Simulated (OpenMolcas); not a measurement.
# C2H2 (acetylene): levels of theory compared

Aim: a comparison of 6 runs (HF/STO-3G, PBE/STO-3G, PBE0/STO-3G, SVWN5/STO-3G, r2SCAN/STO-3G, CISD/STO-3G) of C2H2 (acetylene). 

Program for the calculation: OpenMolcas 26.06.

2 further runs of the same task are left out: 2 set aside as unsound or not needed.

### 1 Starting point

The species is C2H2 (4 atoms), meant as a singlet with charge 0. SMILES: `C#C`. The C2–H4 distance was set to 2.130 Å, away from the relaxed value. At this shape a bond of the SMILES string is far longer than usual.

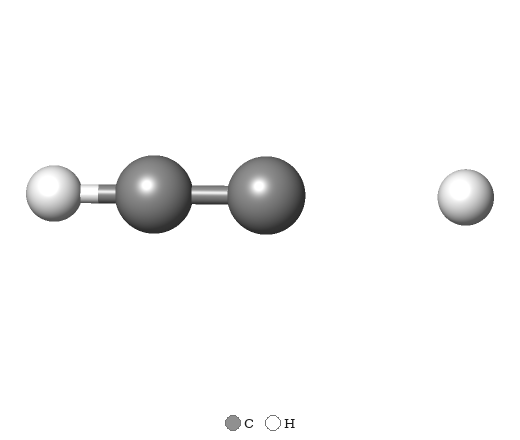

Viewed from a chosen angle; carbon grey, hydrogen white.

### 2 The energy at HF/STO-3G (run 1)

Contents of test.inp:

```
&gateway
 baslib
 $CurrDir
 coord
 4
 bohr
 C      0.81672640    -2.84682516     1.05237147
 C      0.22902158    -0.79798410     0.29496924
 H      1.33961362    -4.66927704     1.72605883
 H     -0.81673963     2.84687241    -1.05238848
 basis
 STO-3G
 group
 NoSym

&seward

&scf
 thresholds
 1e-10 1e-07 1e-07 1e-05
 prorbitals
 1 1
```

The basis set STO-3G is read from a file made from the Basis Set Exchange's data (not shown).

The run is started by

```
$ export MOLCAS_MEM=1860
$ pymolcas test.inp > test.log
```

The log of the run:

```text
--- Start Module: gateway ---
[...]
--- Stop Module: gateway /rc=_RC_ALL_IS_WELL_ ---
--- Start Module: seward ---
[...]
      Basis functions           12
--- Stop Module: seward /rc=_RC_ALL_IS_WELL_ ---
--- Start Module: scf ---
[...]
       Convergence after  11 Iterations
[...]
::    Total SCF energy                                -75.5678864266
[...]
      Total spin, S                                     0.0000000000
[...]
      Total electronic charge=   14.000000
      Total            charge=   -0.000000
[...]
      Dipole Moment (debye):
      Origin of the operator (angstrom)=    0.2660   -0.9270    0.3427
                   X= -3.7699E-01               Y=  1.3140E+00               Z= -4.8574E-01           Total=  1.4507E+00
      Quadrupole Moment (debye*angstrom):
[...]
--- Stop Module: scf /rc=_RC_ALL_IS_WELL_ ---
[...]
```

Run time: 1.6 s. Hardware: 1 thread of Arm Neoverse V1, shared host; peak memory 0.37 GiB.

### 3 The energy at PBE/STO-3G (run 2)

Contents of test.input:

```
* C2H2 Kohn-Sham DFT
>>> EXPORT MOLCAS_PRINT=2

&GATEWAY
  BasLib = $CurrDir
  Coord
  4
  bohr
  C      0.81672640    -2.84682516     1.05237147
  C      0.22902158    -0.79798410     0.29496924
  H      1.33961362    -4.66927704     1.72605883
  H     -0.81673963     2.84687241    -1.05238848
  Basis = STO-3G
  Group = NoSym

&SEWARD
  GridInput
  Grid=UltraFine
  End of Grid

&SCF
  KSDFT = PBE
  Thresholds = 1e-10 1e-07 1e-07 1e-05
  PrOrbitals = 1 1
```

The basis set STO-3G is read from a file made from the Basis Set Exchange's data (not shown).

The run is started by

```
$ export MOLCAS_MEM=1860
$ pymolcas test.input > test.log
```

The log of the run:

```text
--- Start Module: gateway ---
[...]
--- Stop Module: gateway /rc=_RC_ALL_IS_WELL_ ---
--- Start Module: seward ---
[...]
      Basis functions           12
--- Stop Module: seward /rc=_RC_ALL_IS_WELL_ ---
--- Start Module: scf ---
[...]
       Convergence after  11 Iterations
[...]
::    Total KS-DFT energy                             -76.0417360714
[...]
      Total spin, S                                     0.0000000000
[...]
      Total electronic charge=   14.000000
      Total            charge=   -0.000000
[...]
      Dipole Moment (debye):
      Origin of the operator (angstrom)=    0.2660   -0.9270    0.3427
                   X= -2.5180E-01               Y=  8.7765E-01               Z= -3.2443E-01           Total=  9.6899E-01
      Quadrupole Moment (debye*angstrom):
[...]
--- Stop Module: scf /rc=_RC_ALL_IS_WELL_ ---
[...]
```

Wall time 3.6 s (1 thread of Arm Neoverse V1, shared host); peak memory 0.37 GiB.

Runs 3 to 5 aren't shown in full; the table further down has their settings and results.

### 4 A single-point energy at CISD/STO-3G (run 6)

Contents of test.inp:

```
&GATEWAY
  BasLib
  $CurrDir
  Coord
  4
  bohr
  C      0.81672640    -2.84682516     1.05237147
  C      0.22902158    -0.79798410     0.29496924
  H      1.33961362    -4.66927704     1.72605883
  H     -0.81673963     2.84687241    -1.05238848
  Basis
  STO-3G
  Group
  NoSym

&SEWARD

&SCF
  Thresholds
  1e-10 1e-07 1e-07 1e-05
  PrOrbitals
  1 1

&MOTRA
  Frozen
  2

&GUGA
  Electrons
  10
  Spin
  1
  Inactive
  5
  Active
  0
  CIAll
  1

&CPF
  SDCI
```

The basis set STO-3G is read from a file made from the Basis Set Exchange's data (not shown).

The run is started by

```
$ export MOLCAS_MEM=1860
$ pymolcas test.inp > test.log
```

The log of the run:

```text
--- Start Module: gateway ---
[...]
--- Stop Module: gateway /rc=_RC_ALL_IS_WELL_ ---
[...]
      Basis functions           12
[...]
       Convergence after  11 Iterations
[...]
::    Total SCF energy                                -75.5678864266
[...]
      Total spin, S                                     0.0000000000
[...]
      *** WARNING: Default frozen orbitals is overwritten by user input.
      *** Default values:   2
[...]
--- Start Module: guga ---
[...]
--- Stop Module: guga /rc=_RC_ALL_IS_WELL_ ---
--- Start Module: cpf ---
[...]
      Active orbitals                            0       0
[...]
      Spin quantum number                      0.0
[...]
     FINAL CI ENERGY           -75.79373076
     FINAL CORRELATION ENERGY   -0.22584433  REFERENCE ENERGY     -75.56788643
[...]
     REL. CI ENERGY            -75.79373076
[...]
      Total electronic charge=   14.000000
      Total            charge=   -0.000000
[...]
      Dipole Moment (debye):
      Origin of the operator (angstrom)=    0.2660   -0.9270    0.3427
                   X= -1.2453E-01               Y=  4.3407E-01               Z= -1.6046E-01           Total=  4.7924E-01
      Quadrupole Moment (debye*angstrom):
[...]
--- Stop Module: cpf /rc=_RC_ALL_IS_WELL_ ---
[...]
```

Wall time 1.8 s (1 thread of Arm Neoverse V1, shared host); peak memory 0.37 GiB.

### 5 Overview of the runs

```
run          level  integration grid  frozen core orbitals  energy (Eh)  dipole moment (D) of the reference  HOMO energy (eV)  LUMO energy (eV)  wall time
  1      HF/STO-3G                 –                     –   -75.567886                                1.45             -8.85              2.32      1.6 s
  2     PBE/STO-3G         UltraFine                     –   -76.041736                                0.97             -4.82             -2.83      3.6 s
  3    PBE0/STO-3G         UltraFine                     –   -76.031909                                1.13             -6.10             -1.78      3.3 s
  4   SVWN5/STO-3G         UltraFine                     –   -75.401946                                1.11             -4.73             -2.54      3.3 s
  5  r2SCAN/STO-3G         UltraFine                     –   -76.088048                                1.02             -5.04             -2.86      4.2 s
  6    CISD/STO-3G                 –                     2   -75.793731                                1.45             -8.85              2.32      1.8 s
```

### 6 Outcome

| quantity | value |
| --- | --- |
| run 6: total energy | -75.79373 Eh |
| run 6: dipole moment (mean-field density) | 1.45 D |
| run 6: HOMO energy (Hartree–Fock orbitals) | -8.85 eV |
| run 6: LUMO energy (Hartree–Fock orbitals) | 2.32 eV |
| run 6: HOMO–LUMO gap (Hartree–Fock orbitals) | 11.17 eV |
| run 6: correlation energy (2 core orbitals frozen) | -225.8 mEh |

In words: Over runs 1, 2, 3, 4, 5 the dipole moment (its size) runs from 0.97 D (PBE/STO-3G) to 1.45 D (HF/STO-3G). Over runs 1, 2, 3, 4, 5 the HOMO–LUMO gap runs from 1.99 eV (PBE/STO-3G) to 11.17 eV (HF/STO-3G). Exact exchange widens orbital gaps. Totals of different functionals can't be ranked against each other. In runs 1, 2, 3, 4, 5, 6 the basis is minimal, so the values are rough. In runs 1, 2, 3, 4, 5, 6 a closed-shell determinant meets a far-stretched bond, which it describes badly. All runs together took 18 s, the longest 4.2 s.
